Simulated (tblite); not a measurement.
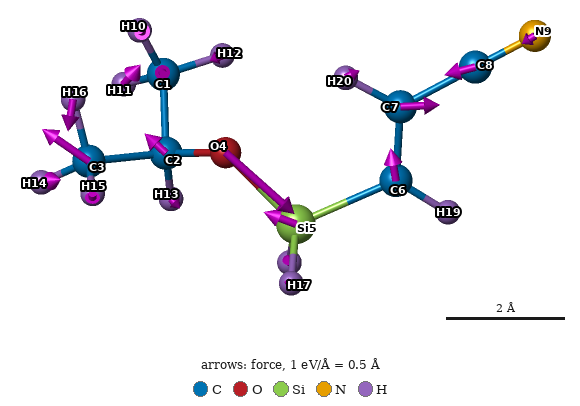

Starting geometry of C6H11NOSi with the computed forces as purple arrows. Style: ball-and-stick. Shown at a tilt.

Theory: GFN2-xTB geometry optimisation, gas phase in tblite. 

### What follows when this structure is relaxed?

It isn't relaxed: the largest force vector, on the O atom, is 3.18 eV/Å. The final displacements have little in common with the starting forces (cosine between the two patterns 0.20). The largest move after the best rigid fit is that of an H atom, 1.00 Å. Largest moves by element: H 1.00 Å, O 0.73 Å, N 0.36 Å, C 0.32 Å, Si 0.12 Å. Some distances before and after: O–Si 1.718 → 1.612 Å, C–C 1.452 → 1.407 Å, C–H 1.128 → 1.087 Å, H–Si 1.488 → 1.467 Å. Bond angles that change, for instance: C–O–Si 114.6° → 131.2°, Si–C–C 116.6° → 124.7°, O–Si–C 110.2° → 102.2°. Among other motions, groups turn about O–Si by about 45°, C–O by about 40°, C–C by about 30°. The energy falls by 75.9 kJ/mol in 124 geometry steps.

Run time: the GFN2-xTB geometry optimisation behind this (20 atoms in its input) needed 0.82 s of wall time on one thread of Intel Xeon 6975P-C, with a peak memory of 0.18 GiB. The host was shared with other jobs, which can slow a run.
